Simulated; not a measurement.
**Run report: WSe2, geometry relaxation (part 1 of 2)**

System: WSe2 (6 atoms in the cell).
Method: DFT, PBEsol, plane waves, PAW, no spin polarisation.

The structure was built on a prototype by a generator. Figures and captions count atoms from 1; the log counts them from 0 in places.

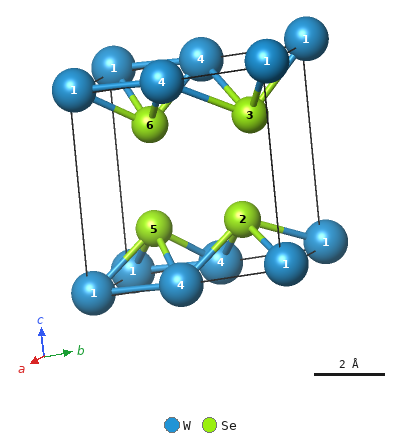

The starting structure (ball-and-stick view of the cell of the calculation, set on other vectors, seen slightly off an axis; atoms are numbered from 1 in the order of the input).

### Input
```yaml
crystal:
  lattice:
    - [-1.4922921964, 1.5158234158, 6.1216706362]
    - [3.2133001775, -3.1319971742, 12.3244165932]
    - [1.4702727332, 1.5439791239, -6.1340327962]
  atoms:
    - { symbol: W, position: [-0.0299703526, -0.0144788162, -0.0792605708] }
    - { symbol: Se, position: [0.6145621545, 0.3070516528, 0.0034022309] }
    - { symbol: Se, position: [0.3663365717, 0.1680632983, -0.0431886714] }
    - { symbol: W, position: [-0.0090876804, 0.5240822291, 0.0380041594] }
    - { symbol: Se, position: [0.6090489223, 0.7682120575, -0.098534766] }
    - { symbol: Se, position: [0.3626738679, 0.6914188615, -0.0242308185] }
kpoints:
  mp_grid: { grid: [8, 8, 8] }
hamiltonian:
  xc: pbesol
scf:
  occupations: { method: fermi_dirac, width: 0.05 }
relax:
  f_tol: 0.01
  cell: {}
  max_steps: 120
```

Machine: 2 threads of Arm Neoverse V2, 24 GiB of memory available, shared host.

Command:
```bash
dft run input.yaml --threads 2 --pin off --max-ram 2211MiB --backend cpu --events-out ev --progress --plain --runs-dir out
```

### The program's output
```
basis.fft_grid_basis auto: the FFT boxes are laid along the combinations [[1, 0, 1], [0, 1, 2], [-1, 0, 0]] of the cell's own vectors, 3.060, 6.154 and 6.481 Å long. The dense box has 24×45×45 points. Along the cell's own vectors, as sized, it would have 45×90×45, 3.75 times as many. basis.fft_grid_basis: typed keeps the cell's own vectors: state it where this run's energies or levels are differenced outside the engine with another run's, or held beside a run that keeps those vectors.
Engine: dft, aarch64-unknown-linux-gnu
Pseudopotentials: kind: paw
Pseudopotential: W, paw, valence charge 14, recommended cutoff 420 eV (normal), W.paw
Pseudopotential: Se, paw, valence charge 16, recommended cutoff 420 eV (normal), Se.paw
Functional definition: PBEsol
  exchange = pbesol_x
  correlation = pbesol_c
Crystal: 6 atoms, lattice volume = 115.632 Å³
Basis set: ecut = 420 eV, 2255 PW (Γ), FFT grids on a1+a3, a2+2a3, −a1, exchange–correlation on 48×90×90 points (8 copies of the dense FFT grid, shifted against one another)
Bands: 56, of which v1, the nominal top of the filled ones, is band 46 counted from 1 (45 counted from 0)
Symmetry: 1 space group operations
Space group: P1 (ITA 1), of the structure as read, at distance tolerance 4.9e-5 Å
k-points: 260 of 512 (time reversal used)
Non-local potential: W, projectors of the file, l = 0: 3, l = 1: 2, l = 2: 2, l = 3: 1
Non-local potential: Se, projectors of the file, l = 0: 2, l = 1: 2, l = 2: 3, l = 3: 1
PAW form: soft (Blöchl's): semilocal exchange-correlation on the pseudo side does not see the compensation charge
PAW frozen core: W, regenerated for the run's functional, and the local potential with it (the file was generated under x = pbe(κ = 0.804, μ = 0.2195149727645171), c = pbe(β = 0.06672455060314922))
PAW frozen core: Se, regenerated for the run's functional, and the local potential with it (the file was generated under x = pbe(κ = 0.804, μ = 0.2195149727645171), c = pbe(β = 0.06672455060314922))
PAW one-centre angular grid: W, 590 points (default); XC on 64 Gauss nodes
PAW one-centre angular grid: Se, 590 points (default); XC on 64 Gauss nodes
Initial density: superposition of atomic densities (neutral atoms: chi_scale 0, normalization atom), corrected by the library's trained network
Initial wavefunctions: pseudopotential atomic-orbital guess
Functional: x = pbesol(κ = 0.804, μ = 0.12345679012345678), c = pbesol(β = 0.046)
SCF iter   1: F=—  HF=-42210.451236 eV  |F-HF|=—  |Δ(HF+E_count)|=         —  Δρ=7.34e-3  dr2=8.80e-2  ethr=1.77e-3  ⟨swp⟩=6.2  Hψ=55395  notcnv=0  defer=81
preconditioner: auto → LDOS  [metal: Δε(μ)=0.005 eV  Ē_g=9.188 eV  σ=0.050 eV  W_gap=0.03  n_scr=38 (ndim 8)  ℏωp=20.7 eV  f_vac=0.067  D(μ)=2.01/eV (n_scr^D=8)  β→1.0]
SCF iter   2: F=—  HF=-42210.443616 eV  |F-HF|=—  |Δ(HF+E_count)|=   7.62e-3  Δρ=3.45e-3  dr2=3.69e-2  ethr=9.57e-5  ⟨swp⟩=2.1  Hψ=28662  notcnv=0  defer=536
SCF iter   3: F=—  HF=-42210.433169 eV  |F-HF|=—  |Δ(HF+E_count)|=   1.04e-2  Δρ=1.00e-3  dr2=3.41e-3  ethr=4.01e-5  ⟨swp⟩=2.0  Hψ=25836  notcnv=0  defer=536
SCF iter   4: F=—  HF=-42210.432505 eV  |F-HF|=—  |Δ(HF+E_count)|=   6.64e-4  Δρ=2.14e-4  dr2=6.73e-5  ethr=3.70e-6  ⟨swp⟩=2.0  Hψ=17680  notcnv=0  defer=536
SCF iter   5: F=—  HF=-42210.432493 eV  |F-HF|=—  |Δ(HF+E_count)|=   1.23e-5  Δρ=4.83e-5  dr2=2.68e-6  ethr=7.31e-8  ⟨swp⟩=2.0  Hψ=24314  notcnv=0  defer=536
SCF iter   6: F=—  HF=-42210.432494 eV  |F-HF|=—  |Δ(HF+E_count)|=   5.57e-7  Δρ=1.65e-5  dr2=6.20e-7  ethr=2.91e-9  ⟨swp⟩=2.0  Hψ=23847  notcnv=0  defer=536
SCF iter   7: F=-42210.432494 eV  HF=-42210.432494 eV  |F-HF|=9.15e-9  |Δ(HF+E_count)|=   5.46e-8  Δρ=5.20e-6  dr2=3.77e-8  ethr=1.09e-10  ⟨swp⟩=3.1  Hψ=58107  notcnv=0
SCF 1 converged in 7 iterations: F = -42210.432494 eV  dr2 = 3.77e-8
  greatest PAW one-centre occupation: 1.000 electrons in one spin orbital (limit 2), on the Se atom at site 4 (counted from 0), in its partial waves of l = 2
relax step   1: F+E_penalty+E_count = -42210.43249371 eV  Δ(F+E_penalty+E_count) = +0.000e0 eV  max|allowed force component| = 2.911e0 eV/Å  Δτ_max = 0.0000 Å  P = +8.086 GPa  Ω = 115.632 Å³  (7 SCF iters, dr2 threshold 1.00e-7 eV, accepted)
Crystal: 6 atoms, lattice volume = 116.983 Å³
Basis set: ecut = 420 eV, 2279 PW (Γ), FFT grids on a1+a3, a2+2a3, −a1, exchange–correlation on 48×90×90 points (8 copies of the dense FFT grid, shifted against one another)
Initial density: handed on by an earlier stage of this run
Initial wavefunctions: those handed on with the density
iter 1 solved again at ethr=3.50e-4 eV; its pass at ethr=3.10e-3 eV (dr2=3.22e-1 eV) is discarded
SCF iter   1: F=—  HF=-42211.395857 eV  |F-HF|=—  |Δ(HF+E_count)|=         —  Δρ=1.37e-2  dr2=3.23e-1  ethr=3.50e-4  ⟨swp⟩=1.9  Hψ=65641  notcnv=0
preconditioner: auto → LDOS  [metal: Δε(μ)=0.016 eV  Ē_g=8.836 eV  σ=0.050 eV  W_gap=0.08  n_scr=38 (ndim 8)  ℏωp=20.6 eV  f_vac=0.017  D(μ)=1.23/eV (n_scr^D=6)  β→1.0]
SCF iter   2: F=—  HF=-42211.463380 eV  |F-HF|=—  |Δ(HF+E_count)|=   6.75e-2  Δρ=1.23e-2  dr2=5.94e-1  ethr=3.50e-4  ⟨swp⟩=4.0  Hψ=28563  notcnv=0
SCF iter   3: F=—  HF=-42211.324510 eV  |F-HF|=—  |Δ(HF+E_count)|=   1.39e-1  Δρ=1.59e-3  dr2=2.84e-3  ethr=3.50e-4  ⟨swp⟩=3.0  Hψ=24466  notcnv=0  defer=446
SCF iter   4: F=—  HF=-42211.324423 eV  |F-HF|=—  |Δ(HF+E_count)|=   8.77e-5  Δρ=5.65e-4  dr2=1.41e-3  ethr=3.09e-6  ⟨swp⟩=2.1  Hψ=21390  notcnv=0  defer=449
SCF iter   5: F=—  HF=-42211.324188 eV  |F-HF|=—  |Δ(HF+E_count)|=   2.34e-4  Δρ=1.73e-4  dr2=6.46e-5  ethr=1.53e-6  ⟨swp⟩=2.0  Hψ=17664  notcnv=0  defer=449
SCF iter   6: F=—  HF=-42211.324177 eV  |F-HF|=—  |Δ(HF+E_count)|=   1.20e-5  Δρ=4.92e-5  dr2=2.44e-6  ethr=7.02e-8  ⟨swp⟩=2.0  Hψ=18337  notcnv=0  defer=449
SCF iter   7: F=-42211.324176 eV  HF=-42211.324176 eV  |F-HF|=2.14e-7  |Δ(HF+E_count)|=   5.85e-8  Δρ=1.40e-5  dr2=2.97e-7  ethr=6.52e-10  ⟨swp⟩=5.0  Hψ=54424  notcnv=0
SCF 2 converged in 7 iterations: F = -42211.324176 eV  dr2 = 2.97e-7
  greatest PAW one-centre occupation: 1.000 electrons in one spin orbital (limit 2), on the Se atom at site 5 (counted from 0), in its partial waves of l = 2
relax step   2: F+E_penalty+E_count = -42211.32417624 eV  Δ(F+E_penalty+E_count) = -8.917e-1 eV  max|allowed force component| = 6.903e-1 eV/Å  Δτ_max = 0.1949 Å  P = -2.603 GPa  Ω = 116.983 Å³  energy of the carried Pulay correction = -2.669e-4 eV  (7 SCF iters, dr2 threshold 6.00e-7 eV, accepted)
Crystal: 6 atoms, lattice volume = 119.836 Å³
Basis set: ecut = 420 eV, 2345 PW (Γ), FFT grids on a1+a3, a2+2a3, −a1, exchange–correlation on 48×90×90 points (8 copies of the dense FFT grid, shifted against one another)
iter 1 solved again at ethr=3.61e-5 eV; its pass at ethr=3.10e-3 eV (dr2=3.32e-2 eV) is discarded
SCF iter   1: F=—  HF=-42211.403067 eV  |F-HF|=—  |Δ(HF+E_count)|=         —  Δρ=5.14e-3  dr2=3.22e-2  ethr=3.61e-5  ⟨swp⟩=2.3  Hψ=73908  notcnv=0
preconditioner: auto → LDOS  [metal: Δε(μ)=0.004 eV  Ē_g=8.885 eV  σ=0.050 eV  W_gap=0.02  n_scr=42 (ndim 8)  ℏωp=20.4 eV  f_vac=0.087  D(μ)=1.08/eV (n_scr^D=4)  β→1.0]
SCF iter   2: F=—  HF=-42211.406772 eV  |F-HF|=—  |Δ(HF+E_count)|=   3.70e-3  Δρ=3.48e-3  dr2=5.10e-2  ethr=3.50e-5  ⟨swp⟩=3.0  Hψ=31653  notcnv=0  defer=1
SCF iter   3: F=—  HF=-42211.394584 eV  |F-HF|=—  |Δ(HF+E_count)|=   1.22e-2  Δρ=9.16e-4  dr2=3.56e-3  ethr=3.50e-5  ⟨swp⟩=2.8  Hψ=29015  notcnv=0  defer=7
SCF iter   4: F=—  HF=-42211.394071 eV  |F-HF|=—  |Δ(HF+E_count)|=   5.13e-4  Δρ=3.01e-4  dr2=1.55e-4  ethr=3.86e-6  ⟨swp⟩=2.0  Hψ=17775  notcnv=0  defer=7
SCF iter   5: F=—  HF=-42211.394038 eV  |F-HF|=—  |Δ(HF+E_count)|=   3.26e-5  Δρ=7.97e-5  dr2=1.51e-5  ethr=1.69e-7  ⟨swp⟩=2.0  Hψ=24752  notcnv=0  defer=7
SCF iter   6: F=—  HF=-42211.394037 eV  |F-HF|=—  |Δ(HF+E_count)|=   1.60e-6  Δρ=2.58e-5  dr2=8.77e-7  ethr=1.64e-8  ⟨swp⟩=2.0  Hψ=20332  notcnv=0  defer=7
SCF iter   7: F=-42211.394037 eV  HF=-42211.394037 eV  |F-HF|=3.08e-8  |Δ(HF+E_count)|=   7.96e-9  Δρ=6.66e-6  dr2=6.62e-8  ethr=6.52e-10  ⟨swp⟩=4.3  Hψ=50983  notcnv=0
SCF 3 converged in 7 iterations: F = -42211.394037 eV  dr2 = 6.62e-8
relax step   3: F+E_penalty+E_count = -42211.39403663 eV  Δ(F+E_penalty+E_count) = -6.986e-2 eV  max|allowed force component| = 2.170e-1 eV/Å  Δτ_max = 0.0841 Å  P = -0.828 GPa  Ω = 119.836 Å³  energy of the carried Pulay correction = -8.205e-4 eV  (7 SCF iters, dr2 threshold 6.00e-7 eV, accepted)
Crystal: 6 atoms, lattice volume = 115.678 Å³
Basis set: ecut = 420 eV, 2241 PW (Γ), FFT grids on a1+a3, a2+2a3, −a1, exchange–correlation on 48×90×90 points (8 copies of the dense FFT grid, shifted against one another)
iter 1 solved again at ethr=2.58e-5 eV; its pass at ethr=3.10e-3 eV (dr2=2.37e-2 eV) is discarded
SCF iter   1: F=—  HF=-42211.418020 eV  |F-HF|=—  |Δ(HF+E_count)|=         —  Δρ=3.37e-3  dr2=2.22e-2  ethr=2.58e-5  ⟨swp⟩=2.1  Hψ=71207  notcnv=0
preconditioner: auto → LDOS  [metal: Δε(μ)=0.016 eV  Ē_g=8.988 eV  σ=0.050 eV  W_gap=0.08  n_scr=40 (ndim 8)  ℏωp=20.7 eV  f_vac=0.030  D(μ)=1.14/eV (n_scr^D=6)  β→1.0]
SCF iter   2: F=—  HF=-42211.424578 eV  |F-HF|=—  |Δ(HF+E_count)|=   6.56e-3  Δρ=3.58e-3  dr2=6.58e-2  ethr=2.41e-5  ⟨swp⟩=2.9  Hψ=27905  notcnv=0  recentre
SCF iter   3: F=—  HF=-42211.414041 eV  |F-HF|=—  |Δ(HF+E_count)|=   1.05e-2  Δρ=1.17e-3  dr2=3.19e-3  ethr=2.41e-5  ⟨swp⟩=2.1  Hψ=22386  notcnv=0  defer=6
SCF iter   4: F=—  HF=-42211.413569 eV  |F-HF|=—  |Δ(HF+E_count)|=   4.73e-4  Δρ=1.65e-4  dr2=4.05e-5  ethr=3.46e-6  ⟨swp⟩=2.0  Hψ=18386  notcnv=0  defer=9
SCF iter   5: F=—  HF=-42211.413558 eV  |F-HF|=—  |Δ(HF+E_count)|=   1.09e-5  Δρ=4.00e-5  dr2=3.24e-6  ethr=4.40e-8  ⟨swp⟩=2.2  Hψ=21970  notcnv=0  defer=9
SCF iter   6: F=-42211.413557 eV  HF=-42211.413557 eV  |F-HF|=1.07e-7  |Δ(HF+E_count)|=   5.08e-7  Δρ=1.08e-5  dr2=1.85e-7  ethr=6.52e-10  ⟨swp⟩=5.0  Hψ=55140  notcnv=0
SCF 4 converged in 6 iterations: F = -42211.413557 eV  dr2 = 1.85e-7
relax step   4: F+E_penalty+E_count = -42211.41355708 eV  Δ(F+E_penalty+E_count) = -1.952e-2 eV  max|allowed force component| = 6.796e-2 eV/Å  Δτ_max = 0.0487 Å  P = +0.972 GPa  Ω = 115.678 Å³  energy of the carried Pulay correction = -9.055e-6 eV  (6 SCF iters, dr2 threshold 6.00e-7 eV, accepted)
Crystal: 6 atoms, lattice volume = 116.466 Å³
iter 1 solved again at ethr=1.67e-5 eV; its pass at ethr=3.10e-3 eV (dr2=1.54e-2 eV) is discarded
SCF iter   1: F=—  HF=-42211.418543 eV  |F-HF|=—  |Δ(HF+E_count)|=         —  Δρ=2.69e-3  dr2=1.30e-2  ethr=1.67e-5  ⟨swp⟩=2.1  Hψ=70313  notcnv=0
preconditioner: auto → LDOS  [metal: Δε(μ)=0.004 eV  Ē_g=8.943 eV  σ=0.050 eV  W_gap=0.02  n_scr=42 (ndim 8)  ℏωp=20.6 eV  f_vac=0.037  D(μ)=1.13/eV (n_scr^D=6)  β→1.0]
SCF iter   2: F=—  HF=-42211.420711 eV  |F-HF|=—  |Δ(HF+E_count)|=   2.17e-3  Δρ=2.66e-3  dr2=3.00e-2  ethr=1.41e-5  ⟨swp⟩=2.0  Hψ=22412  notcnv=0  defer=1  recentre
SCF iter   3: F=—  HF=-42211.416105 eV  |F-HF|=—  |Δ(HF+E_count)|=   4.61e-3  Δρ=8.95e-4  dr2=2.10e-3  ethr=1.41e-5  ⟨swp⟩=2.0  Hψ=20788  notcnv=0  defer=1
SCF iter   4: F=—  HF=-42211.415812 eV  |F-HF|=—  |Δ(HF+E_count)|=   2.93e-4  Δρ=1.26e-4  dr2=1.61e-5  ethr=2.29e-6  ⟨swp⟩=2.0  Hψ=17278  notcnv=0  defer=1
SCF iter   5: F=—  HF=-42211.415805 eV  |F-HF|=—  |Δ(HF+E_count)|=   6.45e-6  Δρ=3.33e-5  dr2=8.41e-7  ethr=1.75e-8  ⟨swp⟩=2.0  Hψ=19135  notcnv=0  defer=1
SCF iter   6: F=-42211.415805 eV  HF=-42211.415806 eV  |F-HF|=1.82e-7  |Δ(HF+E_count)|=   9.32e-8  Δρ=1.26e-5  dr2=2.59e-7  ethr=6.52e-10  ⟨swp⟩=5.0  Hψ=54690  notcnv=0
SCF 5 converged in 6 iterations: F = -42211.415805 eV  dr2 = 2.59e-7
relax step   5: F+E_penalty+E_count = -42211.41580541 eV  Δ(F+E_penalty+E_count) = -2.248e-3 eV  max|allowed force component| = 1.694e-2 eV/Å  Δτ_max = 0.0370 Å  P = -0.215 GPa  Ω = 116.466 Å³  energy of the carried Pulay correction = -1.651e-4 eV  (6 SCF iters, dr2 threshold 6.00e-7 eV, accepted)
Crystal: 6 atoms, lattice volume = 116.670 Å³
Basis set: ecut = 420 eV, 2261 PW (Γ), FFT grids on a1+a3, a2+2a3, −a1, exchange–correlation on 48×90×90 points (8 copies of the dense FFT grid, shifted against one another)
iter 1 solved again at ethr=1.04e-5 eV; its pass at ethr=3.10e-3 eV (dr2=9.55e-3 eV) is discarded
SCF iter   1: F=—  HF=-42211.419479 eV  |F-HF|=—  |Δ(HF+E_count)|=         —  Δρ=2.90e-3  dr2=1.01e-2  ethr=1.04e-5  ⟨swp⟩=2.2  Hψ=69693  notcnv=0
preconditioner: auto → LDOS  [metal: Δε(μ)=0.005 eV  Ē_g=8.940 eV  σ=0.050 eV  W_gap=0.02  n_scr=42 (ndim 8)  ℏωp=20.6 eV  f_vac=0.038  D(μ)=1.24/eV (n_scr^D=6)  β→1.0]
SCF iter   2: F=—  HF=-42211.418597 eV  |F-HF|=—  |Δ(HF+E_count)|=   8.81e-4  Δρ=1.74e-3  dr2=8.23e-3  ethr=1.04e-5  ⟨swp⟩=2.0  Hψ=23234  notcnv=0
SCF iter   3: F=—  HF=-42211.416652 eV  |F-HF|=—  |Δ(HF+E_count)|=   1.95e-3  Δρ=4.95e-4  dr2=9.46e-4  ethr=8.95e-6  ⟨swp⟩=2.0  Hψ=20325  notcnv=0
SCF iter   4: F=—  HF=-42211.416526 eV  |F-HF|=—  |Δ(HF+E_count)|=   1.26e-4  Δρ=1.23e-4  dr2=2.44e-5  ethr=1.03e-6  ⟨swp⟩=2.0  Hψ=17380  notcnv=0
SCF iter   5: F=—  HF=-42211.416512 eV  |F-HF|=—  |Δ(HF+E_count)|=   1.39e-5  Δρ=3.27e-5  dr2=7.03e-7  ethr=2.65e-8  ⟨swp⟩=2.0  Hψ=18924  notcnv=0
SCF iter   6: F=-42211.416512 eV  HF=-42211.416512 eV  |F-HF|=6.60e-8  |Δ(HF+E_count)|=   1.19e-8  Δρ=5.17e-6  dr2=3.70e-8  ethr=6.46e-10  ⟨swp⟩=4.2  Hψ=51845  notcnv=0
SCF 6 converged in 6 iterations: F = -42211.416512 eV  dr2 = 3.70e-8
  greatest PAW one-centre occupation: 1.000 electrons in one spin orbital (limit 2), on the Se atom at site 2 (counted from 0), in its partial waves of l = 2
relax step   6: F+E_penalty+E_count = -42211.41651228 eV  Δ(F+E_penalty+E_count) = -7.069e-4 eV  max|allowed force component| = 2.357e-2 eV/Å  Δτ_max = 0.0343 Å  P = -0.003 GPa  Ω = 116.670 Å³  energy of the carried Pulay correction = -2.052e-4 eV  (6 SCF iters, dr2 threshold 5.94e-7 eV, accepted)
Crystal: 6 atoms, lattice volume = 116.375 Å³
Basis set: ecut = 420 eV, 2257 PW (Γ), FFT grids on a1+a3, a2+2a3, −a1, exchange–correlation on 48×90×90 points (8 copies of the dense FFT grid, shifted against one another)
iter 1 solved again at ethr=3.42e-6 eV; its pass at ethr=3.10e-3 eV (dr2=3.14e-3 eV) is discarded
```

Cost: the PBEsol relaxation behind this (6 atoms in its input) took 11 min on 2 threads of Arm Neoverse V2. The machine was shared, so the time is rough. The program was a development build.
